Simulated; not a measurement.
# BH₂Cl₃ (built from SMILES Cl.ClBCl): search for a transition state

Is there a first-order saddle for this four-centre ligand exchange, which should form B1–Cl6, H2–H5 and break B1–H2, H5–Cl6, and which two structures does it connect?

Method: PBE0-D4, def2-SVP first, then def2-TZVP; program: unnamed code, Gaussian basis.

154 further runs of the same task are left out: 2 that didn't finish, 152 set aside as unsound or not needed.

**1. The system as given**

The guess: 6 atoms, charge 0, spin multiplicity 1.

Atoms are counted from 1 here; the program's logs count them from 0.

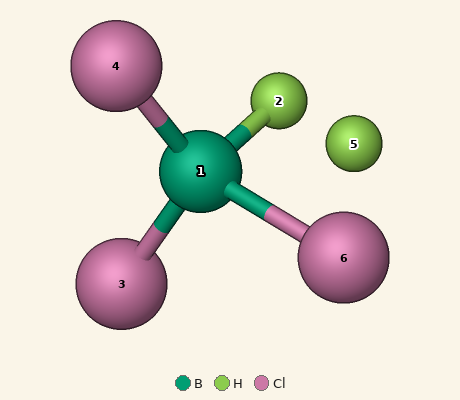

The starting geometry (boron teal, hydrogen green, chlorine pink); atoms are numbered from 1 in the order of the file.

Geometry (Å):

```
B    -0.24980   -0.21260   -0.17250
H     0.57650    0.74100   -0.73290
Cl    0.23480   -1.78360   -0.78770
Cl   -1.90660    0.34920   -0.31560
H     0.93280    0.88170    0.24950
Cl    0.41220    0.02430    1.75920
```

Distances that are to change: B1–Cl6 2.06 Å, H2–H5 1.05 Å, B1–H2 1.38 Å, H5–Cl6 1.81 Å.

**2. Relaxing the guess with the reacting distances held**

Contents of hold/in.yaml:

```yaml
crystal:
  periodic: [false, false, false]
  atoms:
    - {symbol: B, position_ang: [-0.249800, -0.212600, -0.172500]}
    - {symbol: H, position_ang: [0.576500, 0.741000, -0.732900]}
    - {symbol: Cl, position_ang: [0.234800, -1.783600, -0.787700]}
    - {symbol: Cl, position_ang: [-1.906600, 0.349200, -0.315600]}
    - {symbol: H, position_ang: [0.932800, 0.881700, 0.249500]}
    - {symbol: Cl, position_ang: [0.412200, 0.024300, 1.759200]}
basis:
  gaussian: {orbitals: def2-SVP}
hamiltonian: {xc: pbe0, dispersion: d4}
relax: {f_tol: 0.04, max_steps: 150, escape_saddle: false, constraints: [{distance: [0, 5]}, {distance: [1, 4]}, {distance: [0, 1]}, {distance: [4, 5]}]}
```

The run is started by

```sh
dft run in.yaml --threads 2 --pin off --events-out ev --progress --plain --max-ram 4352MiB
```

After this run come: A starting Hessian; Saddle search in the small basis; Saddle search in triple zeta; Checking the order of the point; Relaxing after a step of 0.30 Å one way along the mode; Relaxing after a step of 0.30 Å the other way along the mode.

What does the calculation give? Wanted: imaginary mode; barrier from the start side; barrier from the end side; energy of the step; pairs that change; zero-point energy at the saddle.

The runs gave:

```
                       quantity                                                     value
                 imaginary mode                                                 890i cm⁻¹
    barrier from the start side                                               88.5 kJ/mol
      barrier from the end side                                              142.8 kJ/mol
             energy of the step                                              -54.3 kJ/mol
              pairs that change  B1–Cl6 formed, H2–H5 formed, B1–H2 broken, H5–Cl6 broken
zero-point energy at the saddle                                                  0.608 eV
```

What this shows: The point has a single imaginary mode (890i cm⁻¹), as a transition state must. The two relaxations end on the structures that were planned. At PBE0-D4/def2-TZVP the electronic barrier is 88.5 kJ/mol, about 36 kT at 298 K, and the step runs 54.3 kJ/mol downhill. A step off the saddle overshot and began above it in energy, so the link to its end is likely but not proven. Lower complexes than these ends may exist.

Run times: 160 of the runs behind this (inputs of 2 to 6 atoms) needed 0.05 to 69 s of wall time each (median 1.8 s), on 2 threads of Arm Neoverse V2. Among them: PBE0-D4/def2-SVP (5 runs, 6 atoms), 1 to 28 s each; PBE0-D4/def2-TZVPP (7 runs, 2 to 6 atoms), 0.1 to 2.8 s each; PBE0-D4/def2-TZVP relaxation (4 runs, 2 to 4 atoms), 0.15 to 12 s each; PBE0-D4/def2-TZVP vibrational analysis (7 runs, 2 to 6 atoms), 0.2 to 69 s each; PBE0-D4/def2-TZVP (2 runs, 6 atoms), 45 to 50 s each. The times give a sense of scale, and aren't a controlled comparison. The hosts were shared, and the program was a development build.
